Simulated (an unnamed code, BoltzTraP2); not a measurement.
# CeSi (invented, started as zincblende): band edges, effective masses and transport

Aim: where do the bands of CeSi (invented, started as zincblende) have their extrema, how heavy are electrons and holes, and what Seebeck coefficient follows?

Main program and level: unnamed code; DFT PBE, scalar-relativistic, plane waves, PAW.

## 1. The structure

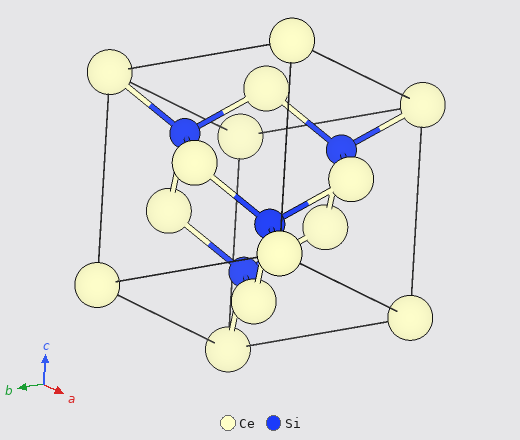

The cell as given, from a free direction (cerium light yellow, silicon blue). This picture shows the conventional cell, with its axes. Bonds to atoms that aren't drawn are left out. Some periodic images of atoms are drawn too.

## 2. A first look on a coarse mesh

A cheap first run: it tells metal from semiconductor and sets the mesh and the occupations of what follows.

The input, input.yaml:

```yaml
crystal:
  lattice:
    - [0.0, 3.67195, 3.67195]
    - [3.67195, 0.0, 3.67195]
    - [3.67195, 3.67195, 0.0]
  atoms:
    - { symbol: Ce, position: [0.0, 0.0, 0.0] }
    - { symbol: Si, position: [0.75, 0.75, 0.75] }
kpoints:
  mp_grid: { grid: [4, 4, 4] }
hamiltonian:
  xc: pbe
scf:
  occupations: { method: gaussian, width: 0.1 }
output:
  forces: true
  stress: true
  eigenvalues: true
```

The run is started by

```bash
> dft run input.yaml --threads 2 --pin off --max-ram 5120MiB --backend cpu --events-out ev --progress --plain --runs-dir out
```

Numbers of over 12 decimals in the logs are rounded to 6 here.

What it wrote:

```text
band count auto-derived: 18 (N_el = 16.0; filled up to band 8; 12 by the electrons, moments and atoms)
Engine: dft, aarch64-unknown-linux-gnu
Pseudopotentials: kind: paw
Pseudopotential: Ce, paw, valence charge 12, recommended cutoff 420 eV (normal), Ce.paw
Pseudopotential: Si, paw, valence charge 4, recommended cutoff 420 eV (normal), Si.paw
Functional definition: PBE
  parameter kappa = 0.804
  parameter beta = 0.066725
  exchange = pbe_x(kappa = kappa, mu = beta*pi^2/3)
  correlation = pbe_c(beta = beta)
Crystal: 2 atoms, lattice volume = 99.019 Å³
Basis set: ecut = 420 eV, 1917 PW (Γ), exchange–correlation on 72×72×72 points (8 copies of the dense FFT grid, shifted against one another)
Bands: 18, of which v1, the nominal top of the filled ones, is band 8 counted from 1 (7 counted from 0)
Symmetry: 24 space group operations
Space group: F-43m (ITA 216), of the structure as read, at distance tolerance 4.6e-5 Å
k-points: 8 of 64 (time reversal used)
Non-local potential: Ce, projectors of the file, l = 0: 3, l = 1: 2, l = 2: 2, l = 3: 3
Non-local potential: Si, projectors of the file, l = 0: 2, l = 1: 2, l = 2: 2
PAW form: soft (Blöchl's): semilocal exchange-correlation on the pseudo side does not see the compensation charge
PAW one-centre angular grid: Ce, 590 points (default); XC on 64 Gauss nodes
PAW one-centre angular grid: Si, 110 points (default); XC on 64 Gauss nodes
Initial density: superposition of atomic densities (neutral atoms: chi_scale 0, normalization atom), corrected by the library's trained network
Initial wavefunctions: pseudopotential atomic-orbital guess
Functional: x = pbe(κ = 0.804, μ = 0.219515), c = pbe(β = 0.066725)
SCF iter   1: F=—  HF=-7210.073182 eV  |F-HF|=—  |Δ(HF+E_count)|=         —  Δρ=2.27e-2  dr2=5.52e-1  ethr=1.77e-3  ⟨swp⟩=5.5  Hψ=776  notcnv=0
preconditioner: auto → none  [insulator: Δε(μ)=0.257 eV  Ē_g=2.807 eV  σ=0.100 eV  W_gap=0.93  n_scr=14 (ndim 8)  ℏωp=10.6 eV  f_vac=0.027  D(μ)=1.07/eV (n_scr^D=0)  ε∞_Penn≈15.1]
SCF iter   2: F=—  HF=-7214.936718 eV  |F-HF|=—  |Δ(HF+E_count)|=    4.86e0  Δρ=3.74e-1  dr2=1.74e2  ethr=1.77e-3  ⟨swp⟩=3.0  Hψ=376  notcnv=0  defer=1  recentre
preconditioner: auto → LDOS  [metal: Δε(μ)=0.017 eV  Ē_g=2.587 eV  σ=0.100 eV  W_gap=0.10  n_scr=14 (ndim 8)  ℏωp=10.6 eV  f_vac=0.018  D(μ)=68.42/eV (n_scr^D=2276)  β→1.0]
SCF iter   3: F=—  HF=-7210.067387 eV  |F-HF|=—  |Δ(HF+E_count)|=    4.87e0  Δρ=1.84e-2  dr2=3.64e-1  ethr=1.77e-3  ⟨swp⟩=3.9  Hψ=394  notcnv=0  defer=10
SCF iter   4: F=—  HF=-7210.055870 eV  |F-HF|=—  |Δ(HF+E_count)|=   1.15e-2  Δρ=6.11e-3  dr2=2.89e-2  ethr=1.77e-3  ⟨swp⟩=2.9  Hψ=250  notcnv=0
SCF iter   5: F=—  HF=-7210.059934 eV  |F-HF|=—  |Δ(HF+E_count)|=   4.06e-3  Δρ=1.87e-3  dr2=2.61e-3  ethr=1.81e-4  ⟨swp⟩=2.0  Hψ=194  notcnv=0
SCF iter   6: F=—  HF=-7210.063141 eV  |F-HF|=—  |Δ(HF+E_count)|=   3.21e-3  Δρ=5.96e-3  dr2=4.34e-2  ethr=1.63e-5  ⟨swp⟩=3.0  Hψ=266  notcnv=0
SCF iter   7: F=—  HF=-7210.061793 eV  |F-HF|=—  |Δ(HF+E_count)|=   1.35e-3  Δρ=5.24e-4  dr2=2.72e-4  ethr=1.63e-5  ⟨swp⟩=1.5  Hψ=154  notcnv=0
SCF iter   8: F=—  HF=-7210.061780 eV  |F-HF|=—  |Δ(HF+E_count)|=   1.34e-5  Δρ=6.10e-5  dr2=8.16e-6  ethr=1.70e-6  ⟨swp⟩=2.0  Hψ=172  notcnv=0
SCF iter   9: F=—  HF=-7210.061781 eV  |F-HF|=—  |Δ(HF+E_count)|=   9.46e-7  Δρ=1.89e-5  dr2=9.30e-7  ethr=5.10e-8  ⟨swp⟩=2.1  Hψ=177  notcnv=0
SCF iter  10: F=—  HF=-7210.061781 eV  |F-HF|=—  |Δ(HF+E_count)|=   1.07e-7  Δρ=2.01e-5  dr2=5.60e-7  ethr=5.81e-9  ⟨swp⟩=2.2  Hψ=188  notcnv=0
SCF iter  11: F=-7210.061781 eV  HF=-7210.061781 eV  |F-HF|=3.60e-9  |Δ(HF+E_count)|=   2.01e-8  Δρ=1.97e-6  dr2=4.08e-9  ethr=6.25e-10  ⟨swp⟩=3.4  Hψ=443  notcnv=0
SCF 1 converged in 11 iterations: F = -7210.061781 eV  dr2 = 4.08e-9
  greatest PAW one-centre occupation: 0.977 electrons in one spin orbital (limit 2), on the Ce atom at site 0 (counted from 0), in its partial waves of l = 0
SCF converged after 11 iterations
Free energy (F): -7210.061781 eV
Harris-Foulkes:  -7210.061781 eV  (|F-HF|=3.60e-9)
Internal energy: -7210.049027 eV  (E = F + TS)
E sigma→0 (E₀):  -7210.055404 eV
Entropy (-TS):   -0.012753 eV (-6.377 meV/atom)
Fermi energy:    3.677567 eV
--- Per-component energies (eV) ---
  E_band       = -132.602461
  E_kinetic    = 396.894716
  E_local      = -809.379677  (includes V_loc(G=0)·N_el)
  E_nonlocal   = -10.563383
  E_hartree    = 271.517259
  E_xc         = -271.109962
  E_vxc        = -284.644829  (∫ρ·V_xc dr)
  E_paw        = -5992.746353  (= ΣΔE_a)
  E_vpaw       = 32.057707  (= ΣTr[D̂ρ^β])
  E_aug_tail   = 0.000007  (compensation charges beyond the density's cutoff)
  E_ewald      = -794.661634
  E_smearing   = -0.012753  (= −TS)
  E_closure    = 0.000000  (closes the sum)
  Σ components = -7210.061781   (vs F -7210.061781, Δ=0.00e0)
--- Forces (eV/Å), atoms counted from 1 ---
  atom   1  Ce     0.00000000    -0.00000000     0.00000000
  atom   2  Si     0.00000000    -0.00000000    -0.00000000
  max |Σ_I F_I| component: 6.29e-16 eV/Å
--- Stress (GPa, compression-positive) ---
       -7.073433      -0.000000      -0.000000
       -0.000000      -7.073433       0.000000
       -0.000000       0.000000      -7.073433
  P = ⅓ Tr σ = -7.0734 GPa (-70.734 kbar)
--- Band table (eV; the first three rows and the last of 8) ---
  k-point 0: bands = [... 4 lower, -2.5844, 3.0634, 3.0634, 3.0634, 3.8252, 3.8852, 3.8852, 3.8852, ... 6 higher]
  k-point 1: bands = [... 4 lower, -2.3628, 2.7279, 3.1887, 3.1887, 3.8653, 3.8653, 3.8694, 3.8861, ... 6 higher]
  k-point 2: bands = [... 4 lower, -2.1396, 2.7041, 3.2928, 3.2928, 3.8501, 3.8611, 3.8611, 3.8870, ... 6 higher]
  k-point 7: bands = [... 4 lower, -1.9898, 2.9242, 2.9732, 3.5907, 3.8277, 3.8702, 3.8732, 3.8756, ... 6 higher]
```

Wall time 2.8 s (2 threads of Arm Neoverse V1, shared host); peak memory 0.34 GiB; 5.2 s of CPU time.

Reading the cycles: dr2 is the Hartree energy of the density residual (eV), the measure of convergence; HF is the Harris–Foulkes estimate of the energy, which meets the free energy F at convergence.

This run has no spin polarisation, although Ce can carry a moment.

A gap read on the k-mesh alone can miss the band edges.

Numbers from this step:

```yaml
free_energy: -7210.0618 eV
energy_at_zero_smearing: -7210.0554 eV
smearing_term_ts: 0.01275 eV
pressure: -7.073 GPa
energy_per_atom: -3605.0277 eV
volume_per_atom: 49.51 Å³
vbm_k: 0.25, -0.5, -0.25
cbm_k: 0, -0.5, -0.5
gap_on_the_ground_state_mesh: 0.2324 eV
direct_gap_on_the_ground_state_mesh: 0.2370 eV
```

The cell starts stretched (-7.1 GPa), and the mesh shows a gap of 0.23 eV.

## 3. Relaxation, k-mesh 8×8×8

Band edges move by tens of meV for each per cent of volume, so cell and ions are relaxed before anything is read from the bands.

input.yaml, the sections that differ from step 2:

```yaml
kpoints:
  mp_grid: { grid: [8, 8, 8] }
scf:
  occupations: { method: gaussian, width: 0.01 }
relax:
  adjacent_minimum: "off"
  f_tol: 0.005
  max_steps: 80
  cell: { stress_tol: 0.05 }
# crystal, hamiltonian, output: as in step 2
```

What it wrote:

```text
[...]
Crystal: 2 atoms, lattice volume = 99.019 Å³
Basis set: ecut = 420 eV, 1917 PW (Γ), exchange–correlation on 72×72×72 points (8 copies of the dense FFT grid, shifted against one another)
Bands: 18, of which v1, the nominal top of the filled ones, is band 8 counted from 1 (7 counted from 0)
Symmetry: 24 space group operations
[...]
k-points: 29 of 512 (time reversal used)
[...]
SCF iter   1: F=—  HF=-7210.070668 eV  |F-HF|=—  |Δ(HF+E_count)|=         —  Δρ=2.30e-2  dr2=5.68e-1  ethr=1.77e-3  ⟨swp⟩=6.0  Hψ=2692  notcnv=0
[...]
SCF iter  11: F=-7210.058865 eV  HF=-7210.058865 eV  |F-HF|=3.96e-9  |Δ(HF+E_count)|=   1.42e-8  Δρ=2.48e-6  dr2=5.00e-9  ethr=6.25e-10  ⟨swp⟩=9.1  Hψ=2157  notcnv=0
SCF 1 converged in 11 iterations: F = -7210.058865 eV  dr2 = 5.00e-9
[...]
relax step   1: F+E_penalty+E_count = -7210.05886511 eV  Δ(F+E_penalty+E_count) = +0.000e0 eV  max|allowed force component| = 2.244e-16 eV/Å  Δτ_max = 0.0000 Å  P = -7.091 GPa  Ω = 99.019 Å³  (11 SCF iters, dr2 threshold 1.00e-7 eV, accepted)
Crystal: 2 atoms, lattice volume = 85.232 Å³
Basis set: ecut = 420 eV, 1687 PW (Γ), exchange–correlation on 72×72×72 points (8 copies of the dense FFT grid, shifted against one another)
[...]
SCF iter   1: F=—  HF=-7210.679720 eV  |F-HF|=—  |Δ(HF+E_count)|=         —  Δρ=3.43e-2  dr2=1.15e0  ethr=3.10e-3  ⟨swp⟩=5.8  Hψ=2875  notcnv=0
[...]
SCF iter   8: F=-7210.611941 eV  HF=-7210.611941 eV  |F-HF|=1.64e-9  |Δ(HF+E_count)|=   1.92e-8  Δρ=1.48e-6  dr2=1.93e-9  ethr=1.25e-9  ⟨swp⟩=8.9  Hψ=2475  notcnv=0
SCF 2 converged in 8 iterations: F = -7210.611941 eV  dr2 = 1.93e-9
[...]
relax step   2: F+E_penalty+E_count = -7210.61194090 eV  Δ(F+E_penalty+E_count) = -5.531e-1 eV  max|allowed force component| = 2.226e-16 eV/Å  Δτ_max = 0.0000 Å  P = -5.440 GPa  Ω = 85.232 Å³  energy of the carried Pulay correction = +5.610e-4 eV  (8 SCF iters, dr2 threshold 2.00e-7 eV, accepted)
Crystal: 2 atoms, lattice volume = 72.788 Å³
Basis set: ecut = 420 eV, 1411 PW (Γ), exchange–correlation on 72×72×72 points (8 copies of the dense FFT grid, shifted against one another)
SCF iter   1: F=—  HF=-7210.978761 eV  |F-HF|=—  |Δ(HF+E_count)|=         —  Δρ=3.47e-2  dr2=9.71e-1  ethr=3.10e-3  ⟨swp⟩=5.9  Hψ=2801  notcnv=0
[...]
SCF iter   7: F=-7210.903940 eV  HF=-7210.903940 eV  |F-HF|=8.99e-8  |Δ(HF+E_count)|=   4.05e-7  Δρ=9.81e-6  dr2=8.60e-8  ethr=1.25e-9  ⟨swp⟩=8.6  Hψ=2470  notcnv=0
SCF 3 converged in 7 iterations: F = -7210.903940 eV  dr2 = 8.60e-8
[...]
relax step   3: F+E_penalty+E_count = -7210.90394007 eV  Δ(F+E_penalty+E_count) = -2.920e-1 eV  max|allowed force component| = 3.099e-16 eV/Å  Δτ_max = 0.0000 Å  P = -1.503 GPa  Ω = 72.788 Å³  energy of the carried Pulay correction = +1.145e-3 eV  (7 SCF iters, dr2 threshold 2.00e-7 eV, accepted)
[...]
relax step   4: F+E_penalty+E_count = -7210.91651570 eV  Δ(F+E_penalty+E_count) = -1.258e-2 eV  max|allowed force component| = 2.949e-16 eV/Å  Δτ_max = 0.0000 Å  P = +0.556 GPa  Ω = 68.953 Å³  energy of the carried Pulay correction = +1.342e-3 eV  (6 SCF iters, dr2 threshold 2.00e-7 eV, accepted)
[...]
relax step   5: F+E_penalty+E_count = -7210.91807964 eV  Δ(F+E_penalty+E_count) = -1.564e-3 eV  max|allowed force component| = 2.712e-16 eV/Å  Δτ_max = 0.0000 Å  P = -0.030 GPa  Ω = 69.949 Å³  energy of the carried Pulay correction = +1.290e-3 eV  (6 SCF iters, dr2 threshold 2.00e-7 eV, accepted)
Basis set: ecut = 420 eV, 1363 PW (Γ), exchange–correlation on 64×64×64 points (8 copies of the dense FFT grid, shifted against one another)
[...]
SCF iter   6: F=-7210.917691 eV  HF=-7210.917691 eV  |F-HF|=9.09e-13  |Δ(HF+E_count)|=  1.91e-11  Δρ=4.50e-8  dr2=1.16e-12  ethr=1.00e-12  ⟨swp⟩=4.0  Hψ=1857  notcnv=0
SCF 6 converged in 6 iterations: F = -7210.917691 eV  dr2 = 1.16e-12
relax step   6: F+E_penalty+E_count = -7210.91769086 eV  Δ(F+E_penalty+E_count) = +3.888e-4 eV  max|allowed force component| = 2.342e-16 eV/Å  Δτ_max = 0.0000 Å  P = -0.037 GPa  Ω = 69.949 Å³  stress off target by 3.66e-2 GPa  SCF on the basis re-selected at this cell (its energy is not comparable with the rows above)  (6 SCF iters)
basis re-selected at this cell: Δ(F+E_penalty+E_count) = +3.888e-4 eV, ΔP = -0.007 GPa vs the last step (what re-selecting the basis moved, of the pressure what is left beyond the Pulay correction that the steps carried, after the strain that the cell walked since its last selection, with what the two solves' SCF thresholds leave and, on support functions, any second-order correction that the steps lacked; it is no measure of the basis error at this ecutwfc). The dense FFT grid was sized anew with the basis: this SCF ran on 32×32×32 points, the steps before it on 36×36×36, so part of this shift can come from that change (see relax.cell in the input reference). [rest of the remark cut]
SCF converged after 6 iterations
Free energy (F): -7210.917691 eV
[...]
Internal energy: -7210.917691 eV  (E = F + TS)
E sigma→0 (E₀):  -7210.917691 eV
Fermi energy:    6.607462 eV
[...]
--- Stress (GPa, compression-positive) ---
       -0.036571      -0.000000      -0.000000
       -0.000000      -0.036571      -0.000000
       -0.000000      -0.000000      -0.036571
  P = ⅓ Tr σ = -0.0366 GPa (-0.366 kbar)
--- Band table (eV; the first three rows and the last of 29) ---
  k-point 0: bands = [... 4 lower, -0.3095, 5.4440, 5.4440, 5.4440, 6.7390, 6.9667, 6.9667, 6.9667, ... 6 higher]
  k-point 1: bands = [... 4 lower, -0.1806, 5.3026, 5.5111, 5.5111, 6.7836, 6.9346, 6.9346, 6.9673, ... 6 higher]
  k-point 2: bands = [... 4 lower, 0.1249, 5.1502, 5.6580, 5.6580, 6.8418, 6.9058, 6.9058, 6.9361, ... 6 higher]
  k-point 28: bands = [... 4 lower, 0.8415, 5.3276, 5.5902, 6.4599, 6.8288, 6.9011, 6.9026, 6.9161, ... 6 higher]
--- Relaxed structure (5 steps of the walk, 5 accepted, 1 SCFs on fresh bases) ---
  F+E_penalty+E_count = -7210.91769086 eV   max|allowed force component| = 2.342e-16 eV/Å   (the final SCF, on the basis selected at the relaxed cell)
  cell:  # Å, volume = 69.9488 Å³
    - [0, 3.270269, 3.270269]
    - [3.270269, 0, 3.270269]
    - [3.270269, 3.270269, 0]
  atoms:
    - { symbol: Ce, position: [0, 0, 0] }
    - { symbol: Si, position: [0.750000, 0.750000, 0.750000] }
```

Run time: 20 s. Hardware: 2 threads; peak memory 0.42 GiB.

Relaxation path:

| step | energy less that of the first step (eV) | largest force component (eV/Å) | pressure (GPa) | volume (Å³) |
| --- | --- | --- | --- | --- |
| 1 | 0.0000 | 0.0000 | -7.09 | 99.02 |
| 2 | -0.5531 | 0.0000 | -5.44 | 85.23 |
| 3 | -0.8451 | 0.0000 | -1.50 | 72.79 |
| 4 | -0.8577 | 0.0000 | 0.56 | 68.95 |
| 5 | -0.8592 | 0.0000 | -0.03 | 69.95 |
| 6* | -0.8588 | 0.0000 | -0.04 | 69.95 |

Relaxation steps marked * repeat the geometry before them on a plane-wave basis chosen anew for their cell, so energy and pressure can jump there.

The run keeps the 24 symmetry operations that it works with, so distortions that break them were not tested.

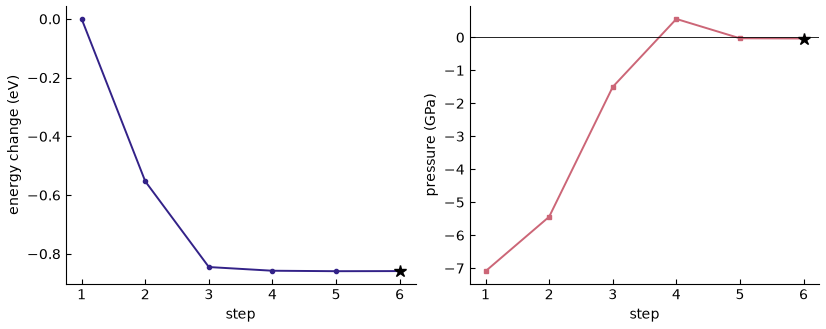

Energy and pressure along the relaxation. Stars mark steps on a basis chosen anew.

| conventional cell, symmetrised | before | after | change |
| --- | --- | --- | --- |
| a (Å) | 7.344 | 6.541 | -10.9 % |
| b (Å) | 7.344 | 6.541 | -10.9 % |
| c (Å) | 7.344 | 6.541 | -10.9 % |
| volume (Å³/atom) | 49.51 | 34.97 | -29.4 % |

The relaxed structure:

```
Ce Si
1.0
     0.00000    3.27027    3.27027
     3.27027    0.00000    3.27027
     3.27027    3.27027    0.00000
Ce Si
1 1
Cartesian
  0.0000 0.0000 0.0000
  4.9054 4.9054 4.9054
```

This step gave:

```yaml
free_energy: -7210.9177 eV
pressure: -0.03657 GPa
energy_per_atom: -3605.4588 eV
volume_per_atom: 34.97 Å³
vbm_k: 0, -0.5, -0.5
cbm_k: 0, 0, 0
gap_on_the_ground_state_mesh: 0.2639 eV
direct_gap_on_the_ground_state_mesh: 0.3466 eV
```

The relaxation ends with a pressure of -0.04 GPa.

## 4. Relaxing the structure, k-mesh 10×10×10

This relaxation starts from the cell in which the run before ended, with a plane-wave basis chosen for that cell.

input.yaml, the sections that differ from step 3:

```yaml
crystal:
  lattice:
    - [0.0, 3.2702691366, 3.2702691366]
    - [3.2702691366, 0.0, 3.2702691366]
    - [3.2702691366, 3.2702691366, 0.0]
  atoms:
    - { symbol: Ce, position: [0.0, 0.0, 0.0] }
    - { symbol: Si, position: [0.75, 0.75, 0.75] }
kpoints:
  mp_grid: { grid: [10, 10, 10] }
# hamiltonian, scf, output, relax: as in step 3
```

What it wrote:

```text
[...]
Crystal: 2 atoms, lattice volume = 69.949 Å³
Basis set: ecut = 420 eV, 1363 PW (Γ), exchange–correlation on 64×64×64 points (8 copies of the dense FFT grid, shifted against one another)
Bands: 18, of which v1, the nominal top of the filled ones, is band 8 counted from 1 (7 counted from 0)
Symmetry: 24 space group operations
[...]
k-points: 47 of 1000 (time reversal used)
[...]
k-point 46: bands = [... 4 lower, 0.8403, 5.1217, 5.8109, 6.4615, 6.8278, 6.8971, 6.9081, 6.9160, ... 6 higher]
--- Relaxed structure (1 steps of the walk, 1 accepted, 1 SCFs on fresh bases) ---
[...]
cell:  # Å, volume = 69.9488 Å³
    - [0.0, 3.2702691366, 3.2702691366]
    - [3.2702691366, 0.0, 3.2702691366]
    - [3.2702691366, 3.2702691366, 0.0]
  atoms:
    - { symbol: Ce, position: [0.0, 0.0, 0.0] }
    - { symbol: Si, position: [0.75, 0.75, 0.75] }
[key lines of the parts left out:]
SCF converged after 8 iterations
Free energy (F): -7210.917700 eV
Fermi energy:    6.607338 eV
P = ⅓ Tr σ = -0.0369 GPa (-0.369 kbar)
```

Run time: 8.4 s. Hardware: 2 threads; peak memory 0.41 GiB.

Little changed from the start: no atom moved by 0.005 Å and no cell edge by 0.1 %.

This step gave:

| Item | Value |
| --- | --- |
| pressure | -0.03695 GPa |
| gap on the ground-state mesh | 0.2638 eV |
| direct gap on the ground-state mesh | 0.3465 eV |

The value for the gap on the ground-state mesh stays at 0.264 eV, as in step 3 (changed since: k-mesh 10×10×10).

## 5. Tight relaxation

The runs that follow take small differences, which need a base closer to rest than an ordinary relaxation gives.

input.yaml, the sections that differ from step 4:

```yaml
scf:
  occupations: { method: fixed }
relax:
  adjacent_minimum: "off"
  f_tol: 0.001
  max_steps: 60
  cell: { stress_tol: 0.01 }
# crystal, kpoints, hamiltonian, output: as in step 4
```

What it wrote:

```text
[...]
Crystal: 2 atoms, lattice volume = 69.949 Å³
Basis set: ecut = 420 eV, 1363 PW (Γ), exchange–correlation on 64×64×64 points (8 copies of the dense FFT grid, shifted against one another)
Bands: 12, of which v1, the nominal top of the filled ones, is band 8 counted from 1 (7 counted from 0)
Symmetry: 24 space group operations
[...]
k-points: 47 of 1000 (time reversal used)
[...]
k-point 46: bands = [... 4 lower, 0.8494, 5.1290, 5.8193, 6.4705, 6.8373, 6.9067, 6.9178, 6.9257]
--- Relaxed structure (3 steps of the walk, 3 accepted, 1 SCFs on fresh bases) ---
[...]
cell:  # Å, volume = 69.8844 Å³
    - [0, 3.269265, 3.269265]
    - [3.269265, 0, 3.269265]
    - [3.269265, 3.269265, 0]
  atoms:
    - { symbol: Ce, position: [0, 0, 0] }
    - { symbol: Si, position: [0.750000, 0.750000, 0.750000] }
[key lines of the parts left out:]
SCF converged after 5 iterations
Free energy (F): -7210.917707 eV
Fermi energy:    6.484290 eV
P = ⅓ Tr σ = -0.0002 GPa (-0.002 kbar)
```

Wall time 15 s (2 threads); peak memory 0.39 GiB.

Little changed from the start: no atom moved by 0.005 Å and no cell edge by 0.1 %.

This step gave:

```
pressure                            : -1.97e-4 GPa
energy per atom                     : -3605.4589 eV
volume per atom                     : 34.94 Å³
direct gap on the ground-state mesh : 0.3468 eV
```

[end of part 1 of 3]

[Launcher and loader lines and one remark on files are left out of these logs.]

[Logs are printed without paths, hosts, clocks, repeated set-up lines and the standing remarks that a program may print on its own settings, such as how far it seeks lower states.]

[Hosts, paths, dates, database ids (printed as entryN), source tags and the programs' standing remarks are cut or masked in the printed files.]
